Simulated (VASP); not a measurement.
# AlN (P6_3mc): a series in biaxial strain in the (0001) plane

How do the elastic response and the band edges of AlN follow biaxial strain in the (0001) plane?

Program: VASP 6.6.1. Level of theory: LDA; plane waves and PAW (Al, N), in the first sound run; inputs show where later runs differ. Results are calculated unless marked as measured.

### Step 1. The starting structure

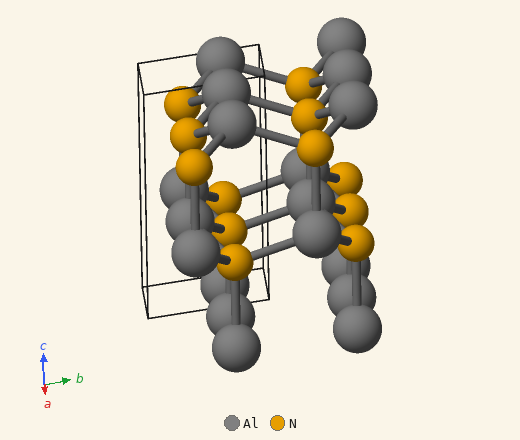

Start, viewed slightly off an axis; aluminium grey, nitrogen orange. 3×2×1 cells are drawn. Some periodic images of atoms are drawn too.

### Step 2. Relax the crystal, LDA

The series starts from the cell that this level prefers, so that zero strain is near zero stress.

This step took 2 runs in a row; the last is shown.

Level: LDA; plane waves and PAW (Al, N).

INCAR

```
SYSTEM = AlN
PREC = Accurate
ENCUT = 600
EDIFF = 1E-07
NELM = 120
ISMEAR = 0
SIGMA = 0.02
LREAL = .FALSE.
ALGO = Normal
GGA = CA
NBANDS = 14
LORBIT = 11
LWAVE = .FALSE.
LCHARG = .FALSE.
KPAR = 16
IBRION = 2
NSW = 40
ISIF = 3
EDIFFG = -0.005
POTIM = 0.4
```

POSCAR

```
AlN
1.0
    3.0912639846      0.0000000000      0.0000000000
   -1.5456319923      2.6771131409      0.0000000000
    0.0000000000      0.0000000000      4.9485548569
Al N
2 2
Direct
    0.3333333333      0.6666666667      0.0000688489
    0.6666666667      0.3333333333      0.5000688489
    0.3333333333      0.6666666667      0.3819311511
    0.6666666667      0.3333333333      0.8819311511
```

KPOINTS

```
Automatic mesh
0
Gamma
11 11 6
0 0 0
```

The projector-augmented-wave data sets are Al and N (LDA family, release 64).

On the command line:

```console
> mpirun -np 16 vasp_std
```

Output:

```text
[banner, memory and clock lines left out]
running   16 mpi-ranks, on    1 nodes
[...]
|                                                                             |
|           W    W    AA    RRRRR   N    N  II  N    N   GGGG   !!!           |
|           W    W   A  A   R    R  NN   N  II  NN   N  G    G  !!!           |
|           W    W  A    A  R    R  N N  N  II  N N  N  G       !!!           |
|           W WW W  AAAAAA  RRRRR   N  N N  II  N  N N  G  GGG   !            |
|           WW  WW  A    A  R   R   N   NN  II  N   NN  G    G                |
|           W    W  A    A  R    R  N    N  II  N    N   GGGG   !!!           |
|                                                                             |
|     For optimal performance we recommend to set                             |
|       NCORE = 2 up to number-of-cores-per-socket                            |
|     NCORE specifies how many cores store one orbital (NPAR=cpu/NCORE).      |
|     This setting can greatly improve the performance of VASP for DFT.       |
[...]
|     Unfortunately you need to use the default for GW and RPA                |
|     calculations (for HF NCORE is supported but not extensively tested      |
|     yet).                                                                   |
|                                                                             |

 LDA part: xc-table for (Slater(with rela. corr.)+CA(PZ))
 , standard interpolation
 POSCAR, INCAR and KPOINTS ok, starting setup
[...]
entering main loop
       N       E                     dE             d eps       ncg     rms          rms(c)
DAV:   1     0.463810182955E+02    0.46381E+02   -0.82335E+03  1792   0.115E+03
DAV:   2    -0.343125613734E+02   -0.80694E+02   -0.73642E+02  2496   0.202E+02
DAV:   3    -0.379544506733E+02   -0.36419E+01   -0.36274E+01  2416   0.453E+01
DAV:   4    -0.379762116793E+02   -0.21761E-01   -0.21759E-01  2008   0.425E+00
[...]
DAV:  12    -0.328425658024E+02    0.66727E-06   -0.23214E-06  2188   0.120E-02    0.491E-03
DAV:  13    -0.328425656340E+02    0.16841E-06   -0.90417E-07  2398   0.726E-03    0.104E-03
DAV:  14    -0.328425656359E+02   -0.18994E-08   -0.14420E-08  1232   0.108E-03
   1 F= -.32842566E+02 E0= -.32842566E+02  d E =-.328426E+02
[...]
reached required accuracy - stopping structural energy minimisation
```

Run time: 11 s. Hardware: 16 MPI ranks of Intel Xeon Platinum 8259CL at 2.50GHz (Skylake/Cascade Lake), shared host; peak memory 2.9 GiB; 1.8 min of CPU time.

The logs omit lines about the potential files and the build; timing stands in the text.

From OUTCAR (step 2):

```text
  Total       -0.0051285     -0.0051285     -0.0047195      0.0000000     -0.0000000      0.0000000
  in kB       -0.2006402     -0.2006402     -0.1846401      0.0000000     -0.0000000      0.0000000
  external PRESSURE =      -0.1953068 kB  Pullay stress =       0.0000000 kB

 POSITION                                       TOTAL-FORCE (eV/Angst)
 -----------------------------------------------------------------------------------
     -0.00000      1.78474      0.00034        -0.000000     -0.000000     -0.004082
      1.54563      0.89237      2.47462        -0.000000     -0.000000     -0.004082
     -0.00000      1.78474      1.89001         0.000000     -0.000000      0.004082
      1.54563      0.89237      4.36428         0.000000      0.000000      0.004082
 -----------------------------------------------------------------------------------
    total drift:                               -0.000000      0.000000     -0.000575

  FREE ENERGIE OF THE ION-ELECTRON SYSTEM (eV)
  ---------------------------------------------------
  free  energy   TOTEN  =       -32.8425656359 eV

  energy  without entropy=      -32.8425656359  energy(sigma->0) =      -32.84256564

 reached required accuracy - stopping structural energy minimisation

[... 3 further parts left out ...]
[key lines of the parts left out:]
E-fermi :   6.2096
```

Numbers from this step:

* energy(sigma→0) of the program: -32.8426 eV
* stress, compression positive: xx, yy, zz -0.02, -0.02, -0.02 GPa
* volume: 40.953 Å³
* ionic steps: 1

### Step 3. Strain along the normal, LDA

One member in full: the plane is strained by 2 %, and the strain along the normal is moved by secant steps until the normal stress is under 0.012 GPa or five steps are spent; the atoms relax at each step.

This step took 4 runs, each at a new trial strain with the atoms of the one before; the last is shown.

Level: LDA; plane waves and PAW (Al, N).

INCAR, as its differences from that of step 2:

```diff
@@ -14,7 +14,7 @@
 LCHARG = .FALSE.
-KPAR = 16
-IBRION = 2
-NSW = 40
-ISIF = 3
-EDIFFG = -0.005
-POTIM = 0.4
+KPAR = 4
+IBRION = 1
+NSW = 25
+ISIF = 2
+EDIFFG = -0.004
+POTIM = 0.3
```

POSCAR

```
AlN
1.0
    3.1530892640      0.0000000000      0.0000000000
   -1.5765446320      2.7306554040      0.0000000000
    0.0000000000      0.0000000000      4.8839487390
Al N
2 2
Direct
    0.3333333333      0.6666666667      0.9969235044
    0.6666666667      0.3333333333      0.4969235044
    0.3333333333      0.6666666667      0.3850764956
    0.6666666667      0.3333333333      0.8850764956
```

KPOINTS is that of step 2.

On the command line:

```console
> mpirun -np 4 vasp_std
```

Output:

```text
[banner, memory and clock lines left out]
running    4 mpi-ranks, on    1 nodes
[...]
LDA part: xc-table for (Slater(with rela. corr.)+CA(PZ))
 , standard interpolation
 POSCAR, INCAR and KPOINTS ok, starting setup
[...]
entering main loop
       N       E                     dE             d eps       ncg     rms          rms(c)
DAV:   1     0.489399735960E+02    0.48940E+02   -0.81091E+03  1792   0.115E+03
DAV:   2    -0.337191158209E+02   -0.82659E+02   -0.75109E+02  2504   0.203E+02
DAV:   3    -0.377811138720E+02   -0.40620E+01   -0.40385E+01  2356   0.470E+01
DAV:   4    -0.378074592858E+02   -0.26345E-01   -0.26342E-01  2044   0.456E+00
[...]
DAV:  12    -0.327977698671E+02    0.60254E-06   -0.24467E-06  2242   0.125E-02    0.697E-03
DAV:  13    -0.327977696001E+02    0.26700E-06   -0.10641E-06  2398   0.792E-03    0.721E-04
DAV:  14    -0.327977696020E+02   -0.19263E-08   -0.25676E-08  1274   0.136E-03
   1 F= -.32797770E+02 E0= -.32797770E+02  d E =-.327978E+02
 BRION: g(F)=  0.294E-06 g(S)=  0.000E+00
 reached required accuracy - stopping structural energy minimisation
```

The job ended after 16 s (4 MPI ranks; peak memory 0.65 GiB; 49 s of CPU time).

From OUTCAR (step 3):

```text
  Total       -2.2888151     -2.2888151     -0.0011121      0.0000000      0.0000000      0.0000000
  in kB      -87.2061333    -87.2061333     -0.0423706      0.0000000      0.0000000      0.0000000
  external PRESSURE =     -58.1515457 kB  Pullay stress =       0.0000000 kB

 POSITION                                       TOTAL-FORCE (eV/Angst)
 -----------------------------------------------------------------------------------
     -0.00000      1.82044      4.86892         0.000000      0.000000     -0.001592
      1.57654      0.91022      2.42695         0.000000     -0.000000     -0.001592
     -0.00000      1.82044      1.88069         0.000000      0.000000      0.001592
      1.57654      0.91022      4.32267        -0.000000      0.000000      0.001592
 -----------------------------------------------------------------------------------
    total drift:                               -0.000000      0.000000      0.001034

  FREE ENERGIE OF THE ION-ELECTRON SYSTEM (eV)
  ---------------------------------------------------
  free  energy   TOTEN  =       -32.7977696020 eV

  energy  without entropy=      -32.7977696020  energy(sigma->0) =      -32.79776960

[... 2 parts as in an earlier step ...]

[... 2 further parts left out ...]
[key lines of the parts left out:]
E-fermi :   6.1886
```

This run gave:

```
energy(sigma→0) of the program : -32.7978 eV
stress, compression positive   : xx, yy, zz -8.72, -8.72, 0.00 GPa
ionic steps                    : 1
```

### Step 4. Band edges, HSE06

Short lines in KPOINTS_OPT sample the zone centre along and across the axis, for masses, and the other valleys.

Level: HSE06; plane waves and PAW (Al, N).

INCAR

```
SYSTEM = AlN
PREC = Accurate
ENCUT = 600
EDIFF = 1E-06
NELM = 100
ISMEAR = 0
SIGMA = 0.02
LREAL = .FALSE.
ALGO = Normal
LHFCALC = .TRUE.
AEXX = 0.25
GGA = PE
HFSCREEN = 0.2
LASPH = .TRUE.
NBANDS = 13
PRECFOCK = Fast
LWAVE = .FALSE.
LCHARG = .FALSE.
KPAR = 4
```

POSCAR is that of step 3.

KPOINTS

```
Automatic mesh
0
Gamma
6 6 3
0 0 0
```

KPOINTS_OPT

```
Line mode
6
Line-mode
Reciprocal
  0.00000000   0.00000000   0.00000000
  0.00000000   0.00000000   0.03886523

  0.00000000   0.00000000   0.00000000
 -0.02509149   0.01254574   0.00000000

  0.50000000   0.00000000   0.00000000
  0.50000000   0.00000000   0.50000000

  0.33333333   0.33333333   0.00000000
  0.33333333   0.33333333   0.50000000
```

On the command line:

```console
> mpirun -np 4 vasp_std
```

Output:

```text
[banner, memory and clock lines left out]
running    4 mpi-ranks, on    1 nodes
[...]
|                                                                             |
|               ----> ADVICE to this user running VASP <----                  |
|                                                                             |
|     You enforced a specific xc type in the INCAR file but a different       |
|     [... a line on the potential file left out ...]
|     I HOPE YOU KNOW WHAT YOU ARE DOING!                                     |
|                                                                             |

 LDA part: xc-table for (Slater+PW92), standard interpolation
 found WAVECAR, reading the header
 POSCAR, INCAR and KPOINTS ok, starting setup
[...]
reading WAVECAR
 the WAVECAR file was read successfully
 initial charge from wavefunction
 entering main loop
       N       E                     dE             d eps       ncg     rms          rms(c)
DAV:   1    -0.349922983146E+02   -0.34992E+02   -0.15256E+00   369   0.103E+01    0.117E+01
DAV:   2    -0.350001572510E+02   -0.78589E-02   -0.57427E-02   424   0.211E+00    0.850E+00
DAV:   3    -0.349953648327E+02    0.47924E-02   -0.75800E-03   442   0.657E-01    0.547E+00
DAV:   4    -0.349947306783E+02    0.63415E-03   -0.11160E-03   444   0.228E-01    0.327E+00
[...]
DAV:   8    -0.349942305681E+02    0.12397E-04   -0.33418E-06   409   0.178E-02    0.376E-01
DAV:   9    -0.349942267965E+02    0.37716E-05   -0.12885E-06   222   0.106E-02    0.220E-01
DAV:  10    -0.349942258257E+02    0.97085E-06   -0.54804E-07   222   0.743E-03
   1 F= -.34994226E+02 E0= -.34994226E+02  d E =-.741480E-35
 Start KPOINTS_OPT (optional k-point list driver)
k-point batch [1-14\24]
       N       E                     dE             ncg
DAV:   1     0.141379817542E+04   -0.27713E+03      364
DAV:   2     0.155237356960E+03   -0.12586E+04      476
DAV:   3     0.140568995713E+02   -0.14118E+03      489
DAV:   4     0.117541666032E+02   -0.23027E+01      459
DAV:   5     0.117289215525E+02   -0.25245E-01      449
DAV:   6     0.117285848961E+02   -0.33666E-03      458
DAV:   7     0.117285793449E+02   -0.55512E-05      410
DAV:   8     0.117285792037E+02   -0.14123E-06      322
k-point batch [15-24\24]
       N       E                     dE             ncg
DAV:   1     0.216475597438E+04   -0.68715E+04      260
DAV:   2     0.144885320486E+04   -0.71590E+03      316
DAV:   3     0.138411263299E+04   -0.64741E+02      320
DAV:   4     0.138304058750E+04   -0.10720E+01      340
DAV:   5     0.138303070039E+04   -0.98871E-02      335
DAV:   6     0.138303057293E+04   -0.12746E-03      310
DAV:   7     0.138303057038E+04   -0.25562E-05      275
DAV:   8     0.138303057024E+04   -0.13174E-06      230
```

It took 4.7 min on 4 MPI ranks; peak memory 1.1 GiB.

Parts of OUTCAR (step 4):

```text
  LATTYP: Found a hexagonal cell.
 ALAT       =     3.1530892640
 C/A-ratio  =     1.5489408418

 Subroutine GETGRP returns: Found 12 space group operations
 (whereof  6 operations were pure point group operations)

The static configuration has the point symmetry C_3v.
 The point group associated with its full space group is C_6v.

 Found     14 irreducible k-points:

   k-points           NKPTS =     14   k-points in BZ     NKDIM =    108   number of bands    NBANDS=     13

   dimension x,y,z NGX =    28 NGY =   28 NGZ =   40
   dimension x,y,z NGXF=    56 NGYF=   56 NGZF=   80

   ENCUT  =  600.0 eV  44.10 Ry    6.64 a.u.   6.30  6.30  9.75*2*pi/ulx,y,z

   NELECT =      16.0000    total number of electrons

  exchange ACFDT corr.  =         0.00000000  see jH, gK, PRB 81, 115126

 E-fermi :   5.5517

 k-point     1 :       0.0000    0.0000    0.0000
  band No.  band energies     occupation
    ...
      4       4.0489      2.00000
      5       4.0489      2.00000
      6       4.8793      2.00000
      7       4.8793      2.00000
      8       5.3823      2.00000
      9      10.7015      0.00000
     10      12.9389      0.00000
     11      17.5614      0.00000
     12      17.5614      0.00000
     13      17.8422      0.00000

 k-point     2 :       0.1667   -0.0000    0.0000
  band No.  band energies     occupation
    ...
      4       2.5954      2.00000
      5       3.5630      2.00000
      6       3.6275      2.00000
      7       4.8109      2.00000
      8       5.1511      2.00000
      9      12.0464      0.00000
     10      14.0524      0.00000
     11      15.9829      0.00000
     12      16.4432      0.00000
     13      18.5777      0.00000

 POSITION                                       TOTAL-FORCE (eV/Angst)
 -----------------------------------------------------------------------------------
     -0.00000      1.82044      4.86892        -0.000000     -0.000000      0.010107
      1.57654      0.91022      2.42695         0.000000      0.000000      0.010107
     -0.00000      1.82044      1.88069        -0.000000      0.000000     -0.010107
      1.57654      0.91022      4.32267         0.000000     -0.000000     -0.010107
 -----------------------------------------------------------------------------------
    total drift:                                0.000000     -0.000000      0.000842

  FREE ENERGIE OF THE ION-ELECTRON SYSTEM (eV)
  ---------------------------------------------------
  free  energy   TOTEN  =       -34.9942258257 eV

  energy  without entropy=      -34.9942258257  energy(sigma->0) =      -34.99422583

[... 1 part as in an earlier step ...]

[... 7 further parts left out ...]
```

This run gave:

```
energy(sigma→0) of the program : -34.9942 eV
```

(Continued in part 2 of 2.)

[Lines on the potential files, build, host, timing and source positions are cut from VASP's logs without a mark.]

[Logs are printed without paths, hosts, clocks, repeated set-up lines and the standing remarks that a program may print on its own settings, such as how far it seeks lower states.]

[Hosts, paths, dates, database ids (printed as entryN), source tags and the programs' standing remarks are cut or masked in the printed files.]

[In band tables of VASP the shares of atoms and orbitals are scaled to a sum of 1 inside the atoms' spheres.]
